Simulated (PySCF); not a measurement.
C₅H₁₄N₂ (SMILES CCCCNNC)

The calculation's input:

```
{"job": {"kind": "nmr", "xc": "PBE0", "basis": "pcSseg-1"}, "charge": 0, "multiplicity": 1}
C     -2.875960     0.405757    -0.542482
C     -1.767071    -0.389412     0.135001
C     -0.664319     0.517110     0.675711
C      0.482673    -0.287354     1.288289
N      1.079331    -1.190545     0.304834
N      1.769087    -0.617093    -0.782920
C      2.826828     0.333510    -0.470298
H     -3.653427    -0.259224    -0.911449
H     -3.327501     1.106915     0.156858
H     -2.483705     0.971984    -1.385051
H     -2.185431    -0.970445     0.959383
H     -1.328151    -1.093327    -0.573185
H     -1.070741     1.181600     1.441706
H     -0.282345     1.147991    -0.131180
H      1.214680     0.403694     1.739205
H      0.091080    -0.925222     2.084633
H      1.723919    -1.825766     0.768569
H      1.080934    -0.188952    -1.396161
H      3.531569    -0.143378     0.212804
H      3.345443     0.563208    -1.399362
H      2.484186     1.275892    -0.020674
```

Command:

```sh
OMP_NUM_THREADS=1 python probes_run.py task.json out
```

Geometry: GFN2-xTB.

These are results of PBE0/pcSseg-1, SCF density, gas phase, non-relativistic in PySCF 2.14.0, not measurements.

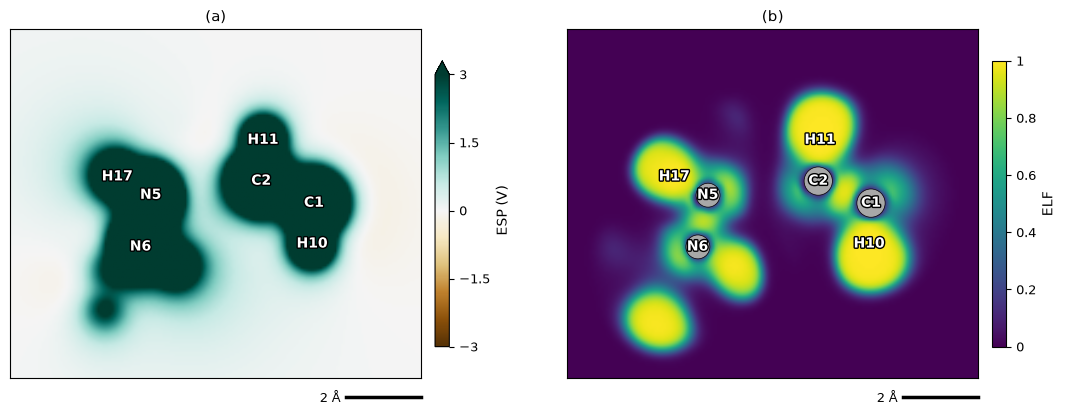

Figure 1. (a) electrostatic potential; (b) electron localisation function on the plane of atoms C1, C2 and H11. Grey discs cover the atomic cores in the ELF map.

What does the map show?

The plane passes through C, N and H nuclei. N–N (1.41 Å): the ELF peaks at about 0.90 between the atoms; a covalent bond. C–C (1.52 Å): the ELF peaks at about 0.95 between the atoms (a shared electron pair). N–H (1.02 Å): the ELF climbs to about 1 towards the hydrogen, as it does in any bond to H: an ordinary covalent bond to hydrogen. C–H (1.09 Å): the ELF climbs to about 1 towards the hydrogen: an ordinary covalent bond to hydrogen. The potential has no marked negative region in this plane.

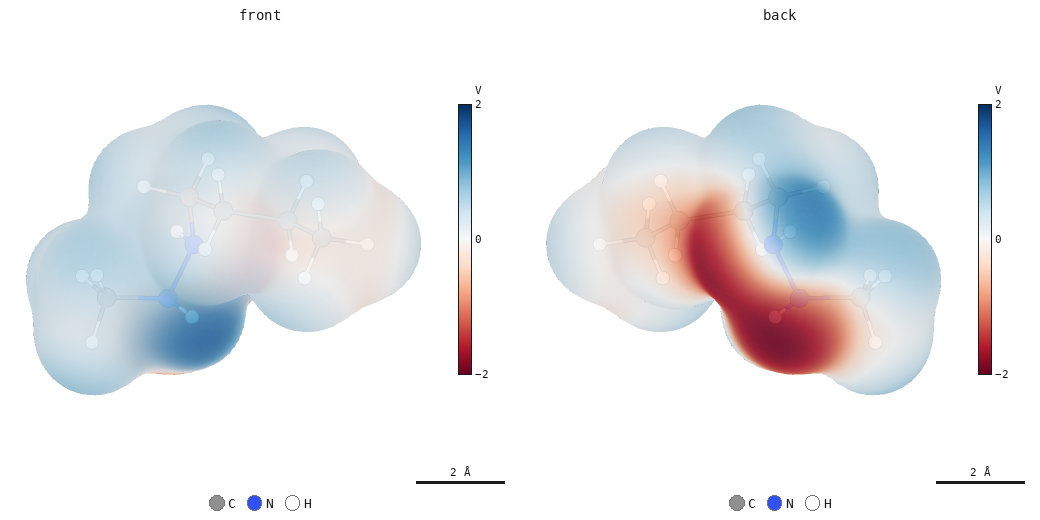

Figure 2. The electrostatic potential painted on the density surface at 0.002 e/bohr³, seen from the front and from behind; red is negative and blue positive.

Which sites attract a positive test charge, and which a negative one?

A positive charge is drawn to the negative regions and a negative charge to the positive ones. The most negative region (about −1.8 V) lies over N6, the most positive (about +1.3 V) over H17 and H18. N6 is a likely acceptor of a hydrogen bond.

How polar is the molecule by this calculation?

Its dipole moment is 1.61 D.

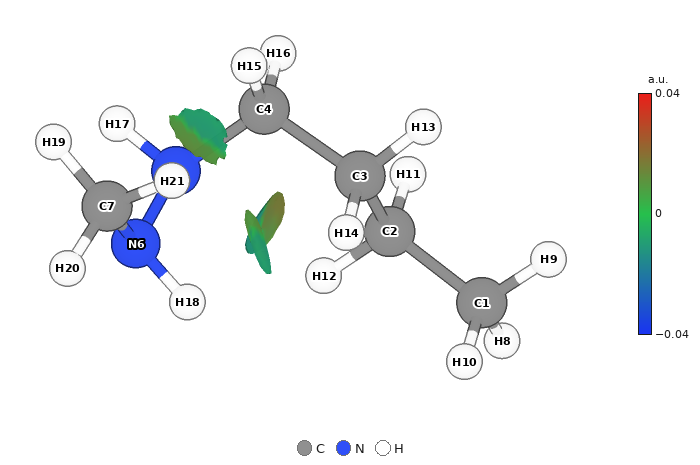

Figure 3. Non-covalent interaction (NCI) plot: the surface where the reduced density gradient is 0.5, for densities under 0.05 a.u., coloured by sign(λ₂)ρ; seen at a tilt.

Identify the weak interactions.

Between H12 and C2 on one side and N5 and C4 on the other: a weak contact, attractive (blue-green) on one side and crowded (olive to red) on the other; near H18, H14 and N6: mostly steric crowding (olive to red); near H15, H21 and C7: mostly steric crowding (olive to red).

Timing: the PBE0/pcSseg-1 NMR shielding run behind this (21 atoms in its input) took 27 s (wall time) on one thread of Intel Xeon 6975P-C, with a peak memory of 0.85 GiB. The host was shared with other jobs, which can slow a run.
